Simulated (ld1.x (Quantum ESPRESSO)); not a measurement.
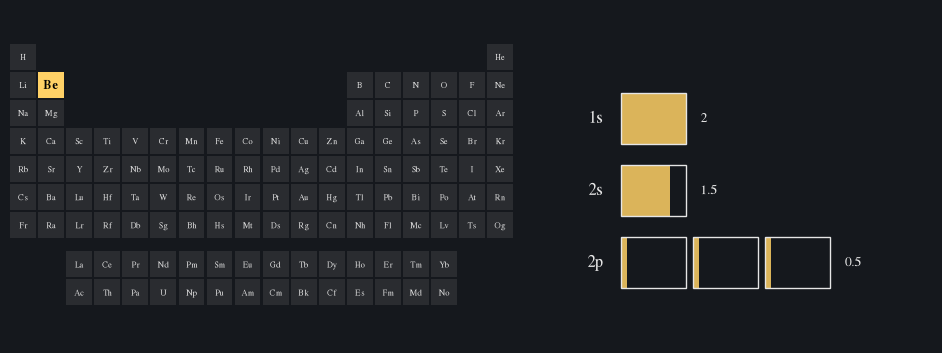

Left, the place of beryllium in the periodic table; right, the valence shells of the reference configuration: a box for each of the 2l + 1 orbitals, shaded by the share of the shell that is filled, with the electron count at the right.

# Pseudopotential generation: Be (part 1 of 2)

- system: beryllium (Be, Z = 4), core none, reference valence 1s2 2s1.5 2p0.5, valence charge 4.
- method: TM semilocal potential, LDA (PZ), scalar-relativistic, made with ld1.x (Quantum ESPRESSO) 7.5

Input file:
```
 &input
   title='Be', zed=4., rel=1, dft='PZ', iswitch=3,
   config='[He] 2s1.5 2p0.5 3d-2',
   nld=3, rlderiv=4.25, eminld=-10.0, emaxld=5.0, deld=0.04
 /
 &inputp
   pseudotype=1, tm=.true., lloc=0,
   nlcc=.false.,
   file_pseudopw='Be.pp', file_wfcaegen='ae.wfc', file_wfcncgen='nc.wfc'
 /
3
2P  2  1   0.50   0.00  3.90  3.90  0.0
3D  3  2  -2.00  -0.05  3.45  3.45  0.0
1S  1  0   2.00   0.00  0.30  0.30  0.0
 &test
   configts(1)='1s2 2s1.5 2p0.5'
 /
```

Input of the test run:
```
 &input
   title='Be', zed=4., rel=1, dft='PZ', iswitch=2,
   config='[He] 2s1.5 2p0.5 3d-2'
 /
 &test
   file_pseudo='Be.pp', nconf=10,
   configts(1)='1s2 2s1.5 2p0.5',
   configts(2)='1s2 2s2 2p0',
   configts(3)='1s2 2s1 2p0',
   configts(4)='1s2 2s0 2p0',
   configts(5)='1s2 2s1.5 2p0',
   configts(6)='1s1 2s2 2p0',
   configts(7)='1s2 2s0 2p2',
   configts(8)='1s2 2s1 2p1',
   configts(9)='1s2 2s1.5 2p0.5', lsdts(9)=1,
   configts(10)='1s2 2s1 2p0', lsdts(10)=1
 /
```

Run as:
```bash
ld1.x < Be.in > Be.out
```

Output:
```
     Program LD1 v.7.5
     --------------------------- All-electron run ----------------------------

     Be
     scalar relativistic calculation

     atomic number is  4.00
     dft =PZ   lsd =0 sic =0 latt =0  beta=0.20 tr2=1.0E-14
     Exchange-correlation= PZ
                           (   1   1   0   0   0   0   0)
     mesh =1041 r(mesh) = 100.85720 a.u. xmin = -7.00 dx = 0.01250
     1 Ry =  13.60569312 eV, c = 137.03599908

     n l     nl                  e(Ry)          e(Ha)          e(eV)
     1 0     1S 1( 2.00)        -7.7626        -3.8813      -105.6155
     2 0     2S 1( 1.50)        -0.4331        -0.2165        -5.8924
     2 1     2P 1( 0.50)        -0.1744        -0.0872        -2.3730

     final scf error:  7.1E-15 reached in  19 iterations

     Etot =     -28.768991 Ry,     -14.384496 Ha,    -391.422069 eV

     Ekin =      28.507503 Ry,      14.253752 Ha,     387.864344 eV
     Encl =     -66.367607 Ry,     -33.183803 Ha,    -902.977289 eV
     Eh   =      14.079019 Ry,       7.039510 Ha,     191.554814 eV
     Exc  =      -4.987907 Ry,      -2.493954 Ha,     -67.863937 eV

     normalization and overlap integrals

     s(1S/1S) =  1.000000  <r> =   0.4247  <r2> =    0.2461  r(max) =   0.2695
     s(2S/2S) =  1.000000  <r> =   2.6009  <r2> =    8.1372  r(max) =   2.0415
     s(2P/2P) =  1.000000  <r> =   3.1391  <r2> =   12.5504  r(max) =   2.2563

     ------------------------ End of All-electron run ------------------------

     --------------------- Generating NC pseudopotential ---------------------

      Generating local pot.: lloc=0, matching radius rcloc =   0.3000

      Wfc   2P  rcut= 3.911  Using Troullier-Martins method

      Wfc   3D  rcut= 3.451  Using Troullier-Martins method

     ------------------- End of pseudopotential generation -------------------

     --------------------------- All-electron run ----------------------------

     Be
     scalar relativistic calculation

     atomic number is  4.00
     dft =PZ   lsd =0 sic =0 latt =0  beta=0.20 tr2=1.0E-14
     Exchange-correlation= PZ
                           (   1   1   0   0   0   0   0)
     mesh =1041 r(mesh) = 100.85720 a.u. xmin = -7.00 dx = 0.01250
     1 Ry =  13.60569312 eV, c = 137.03599908

     n l     nl                  e(Ry)          e(Ha)          e(eV)
     1 0     1S 1( 2.00)        -7.7626        -3.8813      -105.6155
     2 0     2S 1( 1.50)        -0.4331        -0.2165        -5.8924
     2 1     2P 1( 0.50)        -0.1744        -0.0872        -2.3730

     final scf error:  7.1E-15 reached in  19 iterations

     Etot =     -28.768991 Ry,     -14.384496 Ha,    -391.422069 eV

     Ekin =      28.507503 Ry,      14.253752 Ha,     387.864344 eV
     Encl =     -66.367607 Ry,     -33.183803 Ha,    -902.977289 eV
     Eh   =      14.079019 Ry,       7.039510 Ha,     191.554814 eV
     Exc  =      -4.987907 Ry,      -2.493954 Ha,     -67.863937 eV

     normalization and overlap integrals

     s(1S/1S) =  1.000000  <r> =   0.4247  <r2> =    0.2461  r(max) =   0.2695
     s(2S/2S) =  1.000000  <r> =   2.6009  <r2> =    8.1372  r(max) =   2.0415
     s(2P/2P) =  1.000000  <r> =   3.1391  <r2> =   12.5504  r(max) =   2.2563

     ------------------------ End of All-electron run ------------------------

     Computing logarithmic derivative in   4.24175
     Computing logarithmic derivative in   4.24175
     Computing the partial wave expansion
       no projector for channel:   0
     R is outside the sphere for l=    1 j= 0.00
     R is outside the sphere for l=    2 j= 0.00

     ---------------------- Testing the pseudopotential ----------------------

     Be
     scalar relativistic calculation

     atomic number is  4.00   valence charge is  4.00
     dft =PZ   lsd =0 sic =0 latt =0  beta=0.20 tr2=1.0E-14
     mesh =1041 r(mesh) = 100.85720 xmin = -7.00 dx = 0.01250

     n l     nl             e AE (Ry)        e PS (Ry)    De AE-PS (Ry)
     1 0     1S   1( 2.00)       -7.76260       -7.76335        0.00076
     2 0     2S   1( 1.50)       -0.43308       -0.43286       -0.00022
     2 1     2P   1( 0.50)       -0.17441       -0.17441        0.00000

     eps = 9.1E-15  iter = 11

     Etot =     -28.768991 Ry,     -14.384496 Ha,    -391.422069 eV
     Etotps =   -28.702561 Ry,     -14.351281 Ha,    -390.518243 eV

     Ekin =      27.711119 Ry,      13.855559 Ha,     377.028976 eV
     Encl =     -65.451311 Ry,     -32.725656 Ha,    -890.510457 eV
     Ehrt =      14.004635 Ry,       7.002317 Ha,     190.542761 eV
     Ecxc =      -4.967003 Ry,      -2.483502 Ha,     -67.579523 eV

     ---------------------- End of pseudopotential test ----------------------
```

Output of the test run (extracts):
```
     ---------------------- Testing the pseudopotential ----------------------

     Be
     scalar relativistic calculation

     atomic number is  4.00   valence charge is  4.00
     dft =PZ   lsd =0 sic =0 latt =0  beta=0.20 tr2=1.0E-14
     mesh =1041 r(mesh) = 100.85720 xmin = -7.00 dx = 0.01250

     n l     nl             e AE (Ry)        e PS (Ry)    De AE-PS (Ry)
     1 0     1S   1( 2.00)       -7.76260       -7.76335        0.00076
     2 0     2S   1( 1.50)       -0.43308       -0.43286       -0.00022
     2 1     2P   1( 0.50)       -0.17441       -0.17441        0.00000

     eps = 1.1E-15  iter = 10

     Etot =     -28.768991 Ry,     -14.384496 Ha,    -391.422069 eV
     Etotps =   -28.702561 Ry,     -14.351281 Ha,    -390.518239 eV

     Ekin =      27.726546 Ry,      13.863273 Ha,     377.238880 eV
     Encl =     -65.451312 Ry,     -32.725656 Ha,    -890.510460 eV
     Ehrt =      14.004635 Ry,       7.002317 Ha,     190.542761 eV
     Ecxc =      -4.967003 Ry,      -2.483502 Ha,     -67.579523 eV
     Epseu=      -0.015427 Ry,      -0.007714 Ha,      -0.209897 eV

     ---------------------- End of pseudopotential test ----------------------

     ---------------------- Testing the pseudopotential ----------------------

     Be
     scalar relativistic calculation

     atomic number is  4.00   valence charge is  4.00
     dft =PZ   lsd =0 sic =0 latt =0  beta=0.20 tr2=1.0E-14
     mesh =1041 r(mesh) = 100.85720 xmin = -7.00 dx = 0.01250

     n l     nl             e AE (Ry)        e PS (Ry)    De AE-PS (Ry)
     1 0     1S   1( 2.00)       -7.71247       -7.69623       -0.01624  !
     2 0     2S   1( 2.00)       -0.41206       -0.40988       -0.00218
     2 1     2P   1( 0.00)       -0.15470       -0.15429       -0.00042

     eps = 6.4E-16  iter =  9

     Etot =     -28.897989 Ry,     -14.448994 Ha,    -393.177164 eV
     Etotps =   -28.831057 Ry,     -14.415529 Ha,    -392.266517 eV
     dEtot_ae =      -0.128997 Ry
     dEtot_ps =      -0.128496 Ry,   Delta E=      -0.000501 Ry

     Ekin =      27.867403 Ry,      13.933702 Ha,     379.155340 eV
     Encl =     -65.883480 Ry,     -32.941740 Ha,    -896.390414 eV
     Ehrt =      14.198776 Ry,       7.099388 Ha,     193.184192 eV
     Ecxc =      -5.013757 Ry,      -2.506878 Ha,     -68.215635 eV

     ---------------------- End of pseudopotential test ----------------------

     ---------------------- Testing the pseudopotential ----------------------

     Be
     scalar relativistic calculation

     atomic number is  4.00   valence charge is  4.00
     dft =PZ   lsd =0 sic =0 latt =0  beta=0.20 tr2=1.0E-14
     mesh =1041 r(mesh) = 100.85720 xmin = -7.00 dx = 0.01250

     n l     nl             e AE (Ry)        e PS (Ry)    De AE-PS (Ry)
     1 0     1S   1( 2.00)       -8.55616       -8.53685       -0.01931  !
     2 0     2S   1( 1.00)       -1.00307       -0.99891       -0.00416
     2 1     2P   1( 0.00)       -0.72203       -0.70837       -0.01366  !

     eps = 2.1E-15  iter =  9

     Etot =     -28.198300 Ry,     -14.099150 Ha,    -383.657415 eV
     Etotps =   -28.134546 Ry,     -14.067273 Ha,    -382.789995 eV
     dEtot_ae =       0.570692 Ry
     dEtot_ps =       0.568015 Ry,   Delta E=       0.002676 Ry

     Ekin =      27.220644 Ry,      13.610322 Ha,     370.355730 eV
     Encl =     -62.289705 Ry,     -31.144852 Ha,    -847.494607 eV
     Ehrt =      11.508410 Ry,       5.754205 Ha,     156.579889 eV
     Ecxc =      -4.573895 Ry,      -2.286947 Ha,     -62.231007 eV

     ---------------------- End of pseudopotential test ----------------------

     ---------------------- Testing the pseudopotential ----------------------

     Be
     scalar relativistic calculation

     atomic number is  4.00   valence charge is  4.00
     dft =PZ   lsd =0 sic =0 latt =0  beta=0.20 tr2=1.0E-14
     mesh =1041 r(mesh) = 100.85720 xmin = -7.00 dx = 0.01250

     n l     nl             e AE (Ry)        e PS (Ry)    De AE-PS (Ry)
     1 0     1S   1( 2.00)       -9.61319       -9.59096       -0.02223  !
     2 0     2S   1( 0.00)       -1.49557       -1.48973       -0.00584  !
     2 1     2P   1( 0.00)       -1.24185       -1.17321       -0.06864  !

     eps = 7.7E-15  iter =  7

     Etot =     -26.891599 Ry,     -13.445800 Ha,    -365.878846 eV
     Etotps =   -26.832878 Ry,     -13.416439 Ha,    -365.079901 eV
     dEtot_ae =       1.877392 Ry
     dEtot_ps =       1.869683 Ry,   Delta E=       0.007709 Ry

     Ekin =      25.972753 Ry,      12.986376 Ha,     353.377300 eV
     Encl =     -57.623974 Ry,     -28.811987 Ha,    -784.014111 eV
     Ehrt =       8.968348 Ry,       4.484174 Ha,     122.020597 eV
     Ecxc =      -4.150005 Ry,      -2.075002 Ha,     -56.463688 eV

     ---------------------- End of pseudopotential test ----------------------

     ---------------------- Testing the pseudopotential ----------------------

     Be
     scalar relativistic calculation

     atomic number is  4.00   valence charge is  4.00
     dft =PZ   lsd =0 sic =0 latt =0  beta=0.20 tr2=1.0E-14
     mesh =1041 r(mesh) = 100.85720 xmin = -7.00 dx = 0.01250

     n l     nl             e AE (Ry)        e PS (Ry)    De AE-PS (Ry)
     1 0     1S   1( 2.00)       -8.10437       -8.08658       -0.01778  !
     2 0     2S   1( 1.50)       -0.69572       -0.69253       -0.00319
     2 1     2P   1( 0.00)       -0.42180       -0.41695       -0.00485

     eps = 3.5E-15  iter =  9

     Etot =     -28.622251 Ry,     -14.311126 Ha,    -389.425569 eV
     Etotps =   -28.556661 Ry,     -14.278330 Ha,    -388.533164 eV
     dEtot_ae =       0.146740 Ry
     dEtot_ps =       0.145900 Ry,   Delta E=       0.000840 Ry

     Ekin =      27.616555 Ry,      13.808277 Ha,     375.742366 eV
     Encl =     -64.232030 Ry,     -32.116015 Ha,    -873.921287 eV
     Ehrt =      12.860298 Ry,       6.430149 Ha,     174.973274 eV
     Ecxc =      -4.801484 Ry,      -2.400742 Ha,     -65.327516 eV

     ---------------------- End of pseudopotential test ----------------------

     ---------------------- Testing the pseudopotential ----------------------

     Be
     scalar relativistic calculation

     atomic number is  4.00   valence charge is  4.00
     dft =PZ   lsd =0 sic =0 latt =0  beta=0.20 tr2=1.0E-14
     mesh =1041 r(mesh) = 100.85720 xmin = -7.00 dx = 0.01250

     n l     nl             e AE (Ry)        e PS (Ry)    De AE-PS (Ry)
     1 0     1S   1( 1.00)      -10.98432      -10.96193       -0.02239  !
     2 0     2S   1( 2.00)       -1.31510       -1.30975       -0.00535  !
     2 1     2P   1( 0.00)       -1.04087       -0.92054       -0.12033  !

     eps = 5.8E-16  iter =  9

     Etot =     -19.584186 Ry,      -9.792093 Ha,    -266.456426 eV
     Etotps =   -19.536249 Ry,      -9.768124 Ha,    -265.804204 eV
     dEtot_ae =       9.184805 Ry
     dEtot_ps =       9.166312 Ry,   Delta E=       0.018493 Ry

     Ekin =      18.884781 Ry,       9.442391 Ha,     256.940542 eV
     Encl =     -42.356328 Ry,     -21.178164 Ha,    -576.287199 eV
     Ehrt =       6.870837 Ry,       3.435419 Ha,      93.482504 eV
     Ecxc =      -2.935540 Ry,      -1.467770 Ha,     -39.940051 eV

     ---------------------- End of pseudopotential test ----------------------

     ---------------------- Testing the pseudopotential ----------------------

     Be
     scalar relativistic calculation

     atomic number is  4.00   valence charge is  4.00
     dft =PZ   lsd =0 sic =0 latt =0  beta=0.20 tr2=1.0E-14
     mesh =1041 r(mesh) = 100.85720 xmin = -7.00 dx = 0.01250

     n l     nl             e AE (Ry)        e PS (Ry)    De AE-PS (Ry)
     1 0     1S   1( 2.00)       -7.88879       -7.95313        0.06434  !
     2 0     2S   1( 0.00)       -0.48168       -0.49009        0.00841  !
     2 1     2P   1( 2.00)       -0.21966       -0.22306        0.00340

     eps = 3.4E-16  iter = 14

     Etot =     -28.378257 Ry,     -14.189129 Ha,    -386.105859 eV
     Etotps =   -28.308334 Ry,     -14.154167 Ha,    -385.154502 eV
     dEtot_ae =       0.390734 Ry
     dEtot_ps =       0.394227 Ry,   Delta E=      -0.003493 Ry

     Ekin =      27.264019 Ry,      13.632009 Ha,     370.945873 eV
     Encl =     -64.148516 Ry,     -32.074258 Ha,    -872.785027 eV
     Ehrt =      13.480835 Ry,       6.740418 Ha,     183.416105 eV
     Ecxc =      -4.839187 Ry,      -2.419593 Ha,     -65.840491 eV
     Epseu=      -0.065485 Ry,      -0.032742 Ha,      -0.890963 eV

     ---------------------- End of pseudopotential test ----------------------
```

(Continued in part 2.) Outcome of the run: generated; 1s isn't converged at 400 Ry in the Bessel test.

The calculation behind this needed 2 s of wall time on one thread (processor not recorded).
